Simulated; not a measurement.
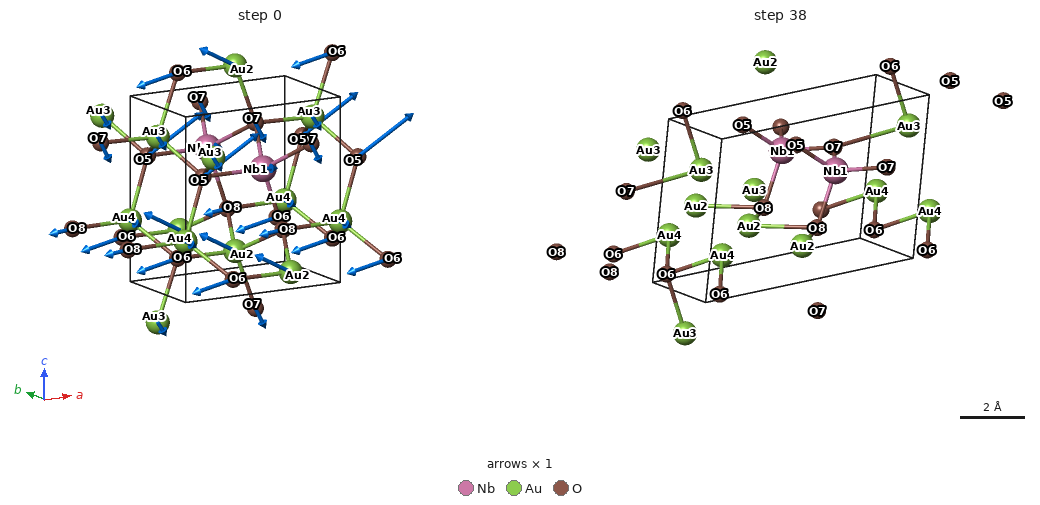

The structure of solid NbAu$_{3}$O$_{4}$ (built on the MgZn3S4-6 type type) before (left) and after (right) a relaxation, at one scale. The blue arrows give the displacements (the part carried along by the change of the cell is left out), at their true length.

Style: ball-and-stick. Shown: the cell of the calculation, from a free direction.

These are results of an electronic-structure code, DFT, PBEsol, plane waves, PAW, not measurements. Set-up: plane-wave cutoff 420 eV; k-point mesh 4 × 6 × 4; occupations fermi dirac; smearing width 0.03 eV; no spin polarisation; cell and atoms relaxed; force threshold 0.01 eV/Å; at most 120 steps.

Question: What changed between the two?

Answer: The run was cut off at its time limit before the relaxation converged, so the last structure is only a point on the way. After 33 accepted moves (38 points after the start) the energy has fallen by 7.524 eV per cell of the calculation. The largest force component goes from 4.6 to 0.0037 eV/Å. The pressure goes from 8.46 to 0.01 GPa. The line search rejected the trial steps at points 11, 20, 23, 33 of the run. At 1 point the geometry stayed and the basis and grid were re-selected for the new cell (energy shift of 0.293 eV per cell of the calculation at most each time). The atom that moves furthest relative to the cell is O5 (2.35 Å along [1 0 1]). Largest moves by element: O 2.35 Å, Au 1.50 Å, Nb 0.55 Å. The volume changes by +10.5 %, with a 5.621 → 7.556 Å (+34.4 %), b 3.432 → 3.281 Å (−4.4 %), c 5.960 → 5.216 Å (−12.5 %), β 90.0° → 79.4°. Among the contacts that change: Au2–Au3 4.885 → 2.647 Å, Au4–O5 2.101 → 4.197 Å, Au4–O8 2.086 → 4.090 Å, Au2–O7 2.062 → 3.911 Å. Bonds break, among them: Au2–O6 (2.09 → 3.23 Å), Au2–O7 (2.06 → 3.91 Å), Au3–O5 (2.10 → 3.08 Å), Au4–O5 (2.10 → 4.20 Å). Among the angles between lasting bonds that change: O8–Au2–O8 110.9° → 94.8°, Au2–O8–Au2 110.9° → 94.8°, Nb1–O7–Nb1 106.5° → 118.7°. The space group stays Pm (No. 6).

Time and hardware: the PBEsol relaxation behind this (8 atoms in its input) was stopped at its time limit after 5.7 min of wall time on 4 threads of Arm Neoverse V1, with a peak memory of 0.57 GiB. Launch command: `dft run input.yaml --threads 4 --pin off --max-ram 4608MiB --backend cpu --events-out ev --progress --plain --runs-dir out`. The host was shared, so the time is rough. The program was a development build.
